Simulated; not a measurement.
## Screened interactions in RbCuF3 (Pm-3m)

Aim: U, U′ and J for the Cu d shell of RbCuF3 (Pm-3m).

Method: non-magnetic LDA, then constrained RPA, plane waves, PAW.

**1. The starting structure**

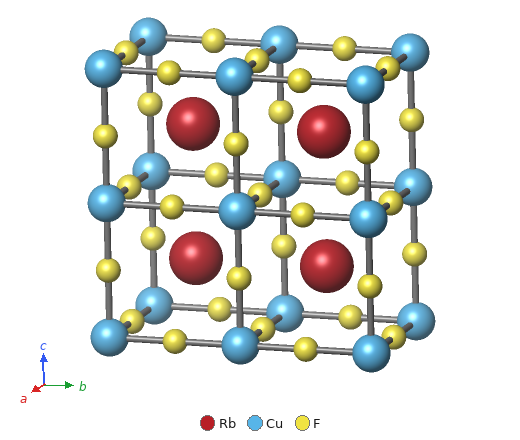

Start, viewed slightly off an axis; rubidium red, copper blue, fluorine yellow. 1×2×2 cells are drawn. Some periodic images of atoms are drawn too.

The cell and positions are those that the Materials Project relaxed with its own functionals (PBE, PBE+U or r2SCAN), kept fixed. The default PAW set here is soft_2. Its files were made with PBE.

**2. LDA bands and orbital weights**

This step: DFT, LDA, plane waves, PAW.

input.yaml

```yaml
crystal:
  lattice:
    - [-4.06999474, 0.0, 0.0]
    - [0.0, -4.06999474, 0.0]
    - [0.0, 0.0, 4.06999474]
  atoms:
    - { symbol: Rb, position: [0.5, 0.5, 0.5] }
    - { symbol: Cu, position: [0.0, 0.0, 0.0] }
    - { symbol: F, position: [0.5, 0.0, 0.0] }
    - { symbol: F, position: [0.0, 0.0, 0.5] }
    - { symbol: F, position: [0.0, 0.5, 0.0] }
kpoints:
  mp_grid: { grid: [8, 8, 8] }
  band_path:
    path:
      - [[0.0, 0.0, 0.0], [0.0, 0.5, 0.0], [0.5, 0.5, 0.0], [0.0, 0.0, 0.0], [0.5, 0.5, 0.5], [0.0, 0.5, 0.0]]
      - [[0.5, 0.5, 0.5], [0.5, 0.5, 0.0]]
    npoints: 10
hamiltonian:
  xc: lda
scf:
  occupations: { method: gaussian, width: 0.08 }
  n_extra_bands: 19
  max_iter: 150
output:
  eigenvalues: true
  forces: true
  stress: true
  fatbands: true
  write_density: true
  write_potential: true
  elf: true
  volumetric_format: npy
```

Command:

```bash
$ dft run input.yaml --threads 4 --pin off --max-ram 9216MiB --backend cpu --events-out ev --progress --plain --runs-dir out
```

Numbers of over 12 decimals in the logs are rounded to 6 here.

Output:

```text
scf.n_extra_bands = 19 over 25 filled bands (N_el = 49.0): the run solves 44 bands
Engine: dft, aarch64-unknown-linux-gnu
Pseudopotentials: kind: paw
Pseudopotential: Rb, paw, valence charge 9, recommended cutoff 420 eV (normal), Rb.paw
Pseudopotential: Cu, paw, valence charge 19, recommended cutoff 420 eV (normal), Cu.paw
Pseudopotential: F, paw, valence charge 7, recommended cutoff 420 eV (normal), F.paw
Functional definition: SPW92
  exchange = slater_x
  correlation = pw_c
Crystal: 5 atoms, lattice volume = 67.419 Å³
Basis set: ecut = 420 eV, 1357 PW (Γ)
Bands: 44, of which v1, the nominal top of the filled ones, is band 25 counted from 1 (24 counted from 0)
Symmetry: 48 space group operations
Space group: Pm-3m (ITA 221), of the structure as read, at distance tolerance 4.1e-5 Å
k-points: 35 of 512
Non-local potential: Rb, projectors of the file, l = 0: 3, l = 1: 2, l = 2: 2
Non-local potential: Cu, projectors of the file, l = 0: 3, l = 1: 2, l = 2: 3, l = 3: 1
Non-local potential: F, projectors of the file, l = 0: 2, l = 1: 2, l = 2: 1
PAW form: soft (Blöchl's): semilocal exchange-correlation on the pseudo side does not see the compensation charge
PAW frozen core: Rb, regenerated for the run's functional, and the local potential with it (the file was generated under x = pbe(κ = 0.804, μ = 0.219515), c = pbe(β = 0.066725))
PAW frozen core: Cu, regenerated for the run's functional, and the local potential with it (the file was generated under x = pbe(κ = 0.804, μ = 0.219515), c = pbe(β = 0.066725))
PAW frozen core: F, regenerated for the run's functional, and the local potential with it (the file was generated under x = pbe(κ = 0.804, μ = 0.219515), c = pbe(β = 0.066725))
PAW one-centre angular grid: Rb, 110 points (default); XC on 64 Gauss nodes
PAW one-centre angular grid: Cu, 590 points (default); XC on 64 Gauss nodes
PAW one-centre angular grid: F, 110 points (default); XC on 64 Gauss nodes
Initial density: superposition of atomic densities (neutral atoms: chi_scale 0, normalization atom), corrected by the library's trained network
Initial wavefunctions: pseudopotential atomic-orbital guess
Functional: x = slater, c = lda
SCF iter   1: F=—  HF=-12109.927992 eV  |F-HF|=—  |Δ(HF+E_count)|=         —  Δρ=2.16e-2  dr2=2.10e-1  ethr=1.77e-3  ⟨swp⟩=6.0  Hψ=7182  notcnv=0  defer=275
preconditioner: auto → LDOS  [metal: Δε(μ)=0.081 eV  Ē_g=21.874 eV  σ=0.080 eV  W_gap=0.50  n_scr=18 (ndim 8)  ℏωp=29.0 eV  f_vac=0.045  D(μ)=2.27/eV (n_scr^D=18)  β→1.0]
SCF iter   2: F=—  HF=-12110.016383 eV  |F-HF|=—  |Δ(HF+E_count)|=   8.84e-2  Δρ=3.36e-2  dr2=3.98e-1  ethr=4.28e-4  ⟨swp⟩=2.0  Hψ=2916  notcnv=0  defer=443  recentre
SCF iter   3: F=—  HF=-12109.865733 eV  |F-HF|=—  |Δ(HF+E_count)|=   1.51e-1  Δρ=3.55e-3  dr2=7.09e-3  ethr=4.28e-4  ⟨swp⟩=2.0  Hψ=2607  notcnv=0  defer=439
SCF iter   4: F=—  HF=-12109.864433 eV  |F-HF|=—  |Δ(HF+E_count)|=   1.30e-3  Δρ=2.29e-3  dr2=2.43e-3  ethr=1.45e-5  ⟨swp⟩=2.2  Hψ=1887  notcnv=0  defer=432
SCF iter   5: F=—  HF=-12109.864063 eV  |F-HF|=—  |Δ(HF+E_count)|=   3.70e-4  Δρ=1.42e-3  dr2=9.22e-4  ethr=4.97e-6  ⟨swp⟩=1.0  Hψ=1095  notcnv=0  defer=432
SCF iter   6: F=—  HF=-12109.863882 eV  |F-HF|=—  |Δ(HF+E_count)|=   1.82e-4  Δρ=2.35e-4  dr2=2.77e-5  ethr=1.88e-6  ⟨swp⟩=2.0  Hψ=1250  notcnv=0  defer=432
SCF iter   7: F=—  HF=-12109.863876 eV  |F-HF|=—  |Δ(HF+E_count)|=   5.86e-6  Δρ=3.53e-5  dr2=2.62e-7  ethr=5.66e-8  ⟨swp⟩=2.0  Hψ=1772  notcnv=0  defer=432
SCF iter   8: F=-12109.863876 eV  HF=-12109.863876 eV  |F-HF|=8.66e-9  |Δ(HF+E_count)|=   8.26e-8  Δρ=5.80e-6  dr2=1.07e-8  ethr=2.04e-10  ⟨swp⟩=15.7  Hψ=11878  notcnv=0
SCF 1 converged in 8 iterations: F = -12109.863876 eV  dr2 = 1.07e-8
  greatest PAW one-centre occupation: 1.000 electrons in one spin orbital (limit 2), on the Cu atom at site 1 (counted from 0), in its partial waves of l = 0
NSCF: frozen V_eff on 62 k-points
SCF converged after 8 iterations
Free energy (F): -12109.863876 eV
Harris-Foulkes:  -12109.863876 eV  (|F-HF|=8.66e-9)
Internal energy: -12109.856494 eV  (E = F + TS)
E sigma→0 (E₀):  -12109.860185 eV
Entropy (-TS):   -0.007382 eV (-1.476 meV/atom)
Fermi energy:    6.031252 eV
--- Per-component energies (eV) ---
  E_band       = -649.975416
  E_kinetic    = 1103.589973
  E_local      = -7924.982939  (includes V_loc(G=0)·N_el)
  E_nonlocal   = 802.342564
  E_hartree    = 3307.212544
  E_xc         = -450.481490
  E_vxc        = -552.642312  (∫ρ·V_xc dr)
  E_paw        = -4679.230085  (= ΣΔE_a)
  E_vpaw       = -692.704611  (= ΣTr[D̂ρ^β])
  E_aug_tail   = 0.006654  (compensation charges beyond the density's cutoff)
  E_ewald      = -4269.374389
  E_core_change = 1.060674  (= ΣΔE_core)
  E_smearing   = -0.007382  (= −TS)
  E_closure    = 0.000000  (closes the sum)
  Σ components = -12109.863876   (vs F -12109.863876, Δ=0.00e0)
--- Forces (eV/Å), atoms counted from 1 ---
  atom   1  Rb    -0.00000000    -0.00000000    -0.00000000
  atom   2  Cu     0.00000000     0.00000000     0.00000000
  atom   3  F     -0.00000000     0.00000000    -0.00000000
  atom   4  F     -0.00000000    -0.00000000    -0.00000000
  atom   5  F     -0.00000000    -0.00000000    -0.00000000
  max |Σ_I F_I| component: 3.89e-29 eV/Å
--- Stress (GPa, compression-positive) ---
       -5.785021       0.000000       0.000000
        0.000000      -5.785021      -0.000000
        0.000000       0.000000      -5.785021
  P = ⅓ Tr σ = -5.7850 GPa (-57.850 kbar)
--- Band table (eV; the first three rows and the last of 35) ---
  k-point 0: bands = [... 21 lower, 4.2391, 4.2391, 4.5236, 4.5236, 9.5904, 13.4250, 13.4250, 15.3895, ... 15 higher]
  k-point 1: bands = [... 21 lower, 4.3671, 4.3671, 4.5239, 4.7609, 9.8980, 13.5750, 13.6444, 15.4851, ... 15 higher]
  k-point 2: bands = [... 21 lower, 4.5245, 4.6065, 4.6065, 5.1405, 10.7122, 13.9540, 14.0434, 15.8698, ... 15 higher]
  k-point 34: bands = [... 21 lower, 5.1033, 5.1033, 6.6359, 6.6359, 13.4511, 13.4511, 13.4511, 15.7828, ... 15 higher]
```

The job ended after 4.1 s (4 threads of Arm Neoverse V1, shared host; peak memory 0.42 GiB; 16 s of CPU time).

Numbers from this step:

| Item | Value |
| --- | --- |
| pressure | -5.785 GPa |

Electronic bands along the path, in eV, zero at the Fermi level:

| point | band 22 | band 23 | band 24 | band 25 | band 26 |
| --- | --- | --- | --- | --- | --- |
| Γ | -1.79 | -1.79 | -1.51 | -1.51 | 3.56 |
| X | -1.51 | -1.16 | -1.16 | -0.54 | 6.47 |
| M | -1.18 | -1.14 | -1.01 | 0.60 | 7.35 |
| Γ | -1.79 | -1.79 | -1.51 | -1.51 | 3.56 |
| R | -0.93 | -0.93 | 0.60 | 0.60 | 7.42 |
| X | -1.51 | -1.16 | -1.16 | -0.54 | 6.47 |
| jump to R | -0.93 | -0.93 | 0.60 | 0.60 | 7.42 |
| M | -1.18 | -1.14 | -1.01 | 0.60 | 7.35 |

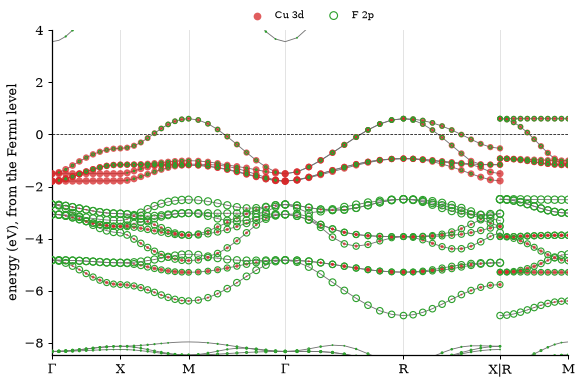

Electronic bands along the path; dots are coloured as in the legend, and their area grows with the weight.

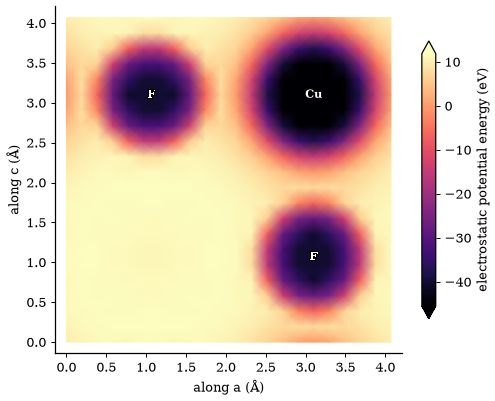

Electrostatic potential energy in the ac plane at fractional y = 0.000, with atoms of Cu and F within 0.2 Å of it. With pseudopotentials it is smooth inside the atoms' cores, unlike the true potential. The map starts off the cell's origin, so that atoms lie inside it.

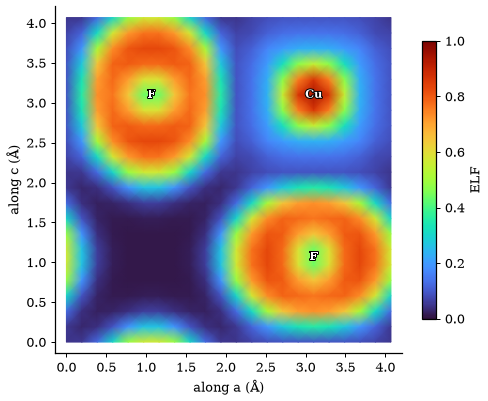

ELF in the ac plane at fractional y = 0.000, with atoms of Cu and F within 0.2 Å of it. It is the smooth field of the valence electrons, not physical close to the nuclei. The map starts off the cell's origin, so that atoms lie inside it.

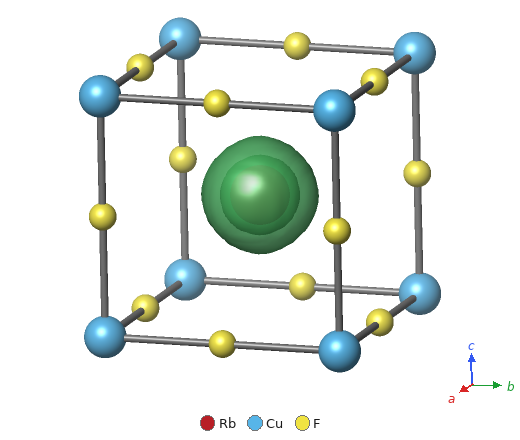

Surface of ELF = 0.85.

**3. Constrained RPA: Cu d, bands v5 to v1, 4×4×4 mesh, medium accuracy**

Constrained RPA screens the interaction with every transition except those inside the target bands, which a later many-body model would treat itself.

This step: constrained RPA on LDA, plane waves, PAW.

input.yaml, the sections that differ from step 2:

```yaml
kpoints:
  mp_grid: { grid: [8, 8, 8] }
output:
  crpa:
    kmesh: [4, 4, 4]
    target_bands: [v5, v1]
    projections: [{ species: Cu, l: d, shell: 3 }]
  local_orbitals:
    kmesh: [8, 8, 8]
    orbitals: [{ species: Cu, l: d, shell: 3 }]
    window: { bands: [v5, v1] }
    seedname: lo
# crystal, hamiltonian, scf: as in step 2
```

Output:

```text
[...]
Crystal: 5 atoms, lattice volume = 67.419 Å³
Basis set: ecut = 420 eV, 1357 PW (Γ)
Bands: 44, of which v1, the nominal top of the filled ones, is band 25 counted from 1 (24 counted from 0)
Symmetry: 48 space group operations
[...]
k-points: 35 of 512
[...]
SCF iter   1: F=—  HF=-12109.927989 eV  |F-HF|=—  |Δ(HF+E_count)|=         —  Δρ=2.16e-2  dr2=2.10e-1  ethr=1.77e-3  ⟨swp⟩=6.0  Hψ=7182  notcnv=0  defer=275
[...]
SCF iter   8: F=-12109.863876 eV  HF=-12109.863876 eV  |F-HF|=8.83e-9  |Δ(HF+E_count)|=   8.26e-8  Δρ=5.84e-6  dr2=1.09e-8  ethr=2.04e-10  ⟨swp⟩=9.9  Hψ=7322  notcnv=0
SCF 1 converged in 8 iterations: F = -12109.863876 eV  dr2 = 1.09e-8
[...]
NSCF: frozen V_eff on 38 k-points
[...]
cRPA screening: q 1/64
cRPA screening: q 2/64
cRPA screening: q 8/64 (q-point 3)
cRPA screening: q 11/64 (q-point 6)
cRPA screening: q 23/64 (q-point 7)
cRPA screening: q 35/64 (q-point 11)
cRPA screening: q 38/64 (q-point 22)
cRPA screening: q 46/64 (q-point 23)
cRPA screening: q 58/64 (q-point 27)
cRPA screening: q 64/64 (q-point 43)
SCF converged after 8 iterations
Free energy (F): -12109.863876 eV
[...]
Internal energy: -12109.856494 eV  (E = F + TS)
E sigma→0 (E₀):  -12109.860185 eV
Entropy (-TS):   -0.007382 eV (-1.476 meV/atom)
Fermi energy:    6.031252 eV
[...]
--- Band table (eV; the first three rows and the last of 35) ---
  k-point 0: bands = [... 21 lower, 4.2391, 4.2391, 4.5236, 4.5236, 9.5904, 13.4250, 13.4250, 15.3895, ... 15 higher]
  k-point 1: bands = [... 21 lower, 4.3671, 4.3671, 4.5239, 4.7609, 9.8980, 13.5750, 13.6444, 15.4851, ... 15 higher]
  k-point 2: bands = [... 21 lower, 4.5245, 4.6065, 4.6065, 5.1405, 10.7122, 13.9540, 14.0434, 15.8698, ... 15 higher]
  k-point 34: bands = [... 21 lower, 5.1033, 5.1033, 6.6359, 6.6359, 13.4511, 13.4511, 13.4511, 15.7828, ... 15 higher]
--- cRPA (band scheme, projected local orbitals): target bands 21..25 (1-based), 5 Wannier function(s), 4×4×4 mesh, 50 bands' worth read of 55 solved, ecut_chi 136.0 eV, v(q+G=0) probe_charge, pair densities all_electron ---
  bands read: the sum over 50 bands ends inside a degenerate multiplet in 1 slot, whose members it reads at an even weight; the widest, k=42: bands 49 to 51 (counted from 1) at 2/3 each
  χ-basis size per q: N_G = 232..280
  window electrons = 9.0000, filled by tetrahedron_uncorrected; constrained ε̄⁻¹(q = 0, 0) head = 0.408837; min gauge Gram eig = 0.6069
  Kanamori averages over each shell's own Wannier functions (sites counted from 0, functions from 1):
    Site 1, 3D, 5 of 5 d orbitals (Wannier functions 1, 2, 3, 4, 5; wannier90's mr 1, 2, 3, 4, 5):
      screened: U = 7.8113 eV, U' = 6.5898 eV, J = 0.5959 eV
      screened d-shell averages: U_bar = F0 = 6.8341 eV, J_bar = 0.8402 eV
      screened, to within: U = 2.3e-2 eV, U' = 2.3e-2 eV, J = 9.1e-4 eV
      screened d-shell averages, to within: U_bar = 2.1e-2 eV, J_bar = 1.4e-3 eV
      bare: V = 22.0183 eV, V' = 20.5088 eV, J = 0.7194 eV
      bare d-shell averages: V_bar = F0 = 20.8107 eV, J_bar = 1.0213 eV
  Hermiticity witness max|P − P†| over intra, direct and exchange elements: 1.24e-14 eV (screened), 2.04e-22 eV (bare)
  Reality witness max|Im| over intra, direct and exchange elements: 7.54e-19 eV (screened), 2.39e-18 eV (bare)
```

Elapsed: 86 s, on 4 threads; peak memory 0.6 GiB; 5.5 min of CPU time.

Numbers from this step:

```
U                                                 : 7.811 eV
U prime (inter-orbital)                           : 6.590 eV
J                                                 : 0.5959 eV
bare V                                            : 22.02 eV
bare J                                            : 0.7194 eV
stated bound on U                                 : 0.02214 eV
U over bare V                                     : 0.3548
electrons in the window                           : 9.000
head of the constrained inverse dielectric matrix : 0.4088
least eigenvalue of the projection's overlap      : 0.6069
target functions                                  : 5
bands in the sums                                 : 50
r.m.s. miss of the model bands                    : 5.98e-4 eV
width of the target bands                         : 2.397 eV
weight of the projected orbitals in the window    : 0.8019
```

On the Cu d shell, screening brings the on-site interaction from 22.0 eV down to U = 7.81 eV.

Kanamori averages over each shell's functions. Crpa shells, by row:

| site | element | shell | orbitals | U (eV) | U' (eV) | J (eV) | bare V (eV) | bare V' (eV) | bare J (eV) | bound on U (eV) |
| --- | --- | --- | --- | --- | --- | --- | --- | --- | --- | --- |
| 2 | Cu | 3D | 5 | 7.811 | 6.59 | 0.5959 | 22.02 | 20.51 | 0.7194 | 0.02214 |

Density-density elements U_iijj, eV. U matrix, by row:

| orbital | Cu2 dz2 | Cu2 dxz | Cu2 dyz | Cu2 dx2-y2 | Cu2 dxy |
| --- | --- | --- | --- | --- | --- |
| Cu2 dz2 | 7.589 | 6.812 | 6.812 | 6.154 | 6.297 |
| Cu2 dxz | 6.812 | 7.959 | 6.634 | 6.469 | 6.634 |
| Cu2 dyz | 6.812 | 6.634 | 7.959 | 6.469 | 6.634 |
| Cu2 dx2-y2 | 6.154 | 6.469 | 6.469 | 7.589 | 6.983 |
| Cu2 dxy | 6.297 | 6.634 | 6.634 | 6.983 | 7.959 |

Exchange elements U_ijji, eV. J matrix, by row:

| orbital | Cu2 dz2 | Cu2 dxz | Cu2 dyz | Cu2 dx2-y2 | Cu2 dxy |
| --- | --- | --- | --- | --- | --- |
| Cu2 dz2 | - | 0.47 | 0.47 | 0.718 | 0.707 |
| Cu2 dxz | 0.47 | - | 0.649 | 0.628 | 0.649 |
| Cu2 dyz | 0.47 | 0.649 | - | 0.628 | 0.649 |
| Cu2 dx2-y2 | 0.718 | 0.628 | 0.628 | - | 0.391 |
| Cu2 dxy | 0.707 | 0.649 | 0.649 | 0.391 | - |

Projected local orbitals of the target window. The electronic bands at the labelled points (eV, zero at the Fermi level; # counts the bands kept):

| point | #2 | #3 | #4 | #5 |
| --- | --- | --- | --- | --- |
| Γ | -1.79 | -1.79 | -1.51 | -1.51 |
| X | -1.51 | -1.16 | -1.16 | -0.54 |
| M | -1.18 | -1.14 | -1.01 | 0.60 |
| Γ | -1.79 | -1.79 | -1.51 | -1.51 |
| R | -0.93 | -0.93 | 0.60 | 0.60 |
| X | -1.51 | -1.16 | -1.16 | -0.54 |
| jump to R | -0.93 | -0.93 | 0.60 | 0.60 |
| M | -1.18 | -1.14 | -1.01 | 0.60 |

The same for Kohn-Sham, solved directly:

| point | #2 | #3 | #4 | #5 |
| --- | --- | --- | --- | --- |
| Γ | -1.79 | -1.79 | -1.51 | -1.51 |
| X | -1.51 | -1.16 | -1.16 | -0.54 |
| M | -1.18 | -1.14 | -1.01 | 0.60 |
| Γ | -1.79 | -1.79 | -1.51 | -1.51 |
| R | -0.93 | -0.93 | 0.60 | 0.60 |
| X | -1.51 | -1.16 | -1.16 | -0.54 |
| R | -0.93 | -0.93 | 0.60 | 0.60 |
| M | -1.18 | -1.14 | -1.01 | 0.60 |

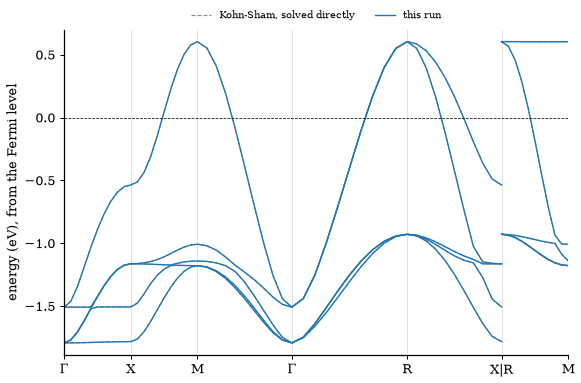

Electronic bands along the path; dashed: Kohn-Sham, solved directly.

Onsite levels, by row:

| orbital | level less Fermi level (eV) |
| --- | --- |
| Cu2 dz2 | -0.5007 |
| Cu2 dxz | -1.263 |
| Cu2 dyz | -1.263 |
| Cu2 dx2-y2 | -0.5007 |
| Cu2 dxy | -1.263 |

Largest distinct elements between sites. Hoppings, by row:

| from | to | cell | distance (Å) | t (eV) |
| --- | --- | --- | --- | --- |
| Cu2 dz2 | Cu2 dz2 | 0 0 -1 | 4.07 | -0.3456 |
| Cu2 dx2-y2 | Cu2 dx2-y2 | -1 0 0 | 4.07 | -0.2593 |
| Cu2 dx2-y2 | Cu2 dz2 | 0 -1 0 | 4.07 | -0.1496 |
| Cu2 dxz | Cu2 dxz | 0 0 1 | 4.07 | -0.0941 |
| Cu2 dz2 | Cu2 dz2 | 0 1 0 | 4.07 | -0.0865 |
| Cu2 dx2-y2 | Cu2 dx2-y2 | 1 1 0 | 5.756 | 0.0368 |
| Cu2 dz2 | Cu2 dz2 | 0 0 2 | 8.14 | -0.0319 |
| Cu2 dxy | Cu2 dxy | -1 1 0 | 5.756 | -0.0251 |
| Cu2 dz2 | Cu2 dz2 | 0 -1 -1 | 5.756 | 0.0244 |
| Cu2 dx2-y2 | Cu2 dx2-y2 | 2 0 0 | 8.14 | -0.0239 |
| Cu2 dx2-y2 | Cu2 dz2 | 0 1 -1 | 5.756 | 0.0214 |
| Cu2 dx2-y2 | Cu2 dz2 | 0 2 0 | 8.14 | -0.0139 |

(Continued in part 2 of 2.)

[Paths, hosts, dates, memory and timing lines, banners, echoed tables and standing remarks are left out of the program output.]

[Logs are printed without paths, hosts, clocks, repeated set-up lines and the standing remarks that a program may print on its own settings, such as how far it seeks lower states.]

[Runs of the session that timed out or met a known fault of the program may be left out.]

[Hosts, paths, dates, database ids (printed as entryN), source tags and the programs' standing remarks are cut or masked in the printed files.]
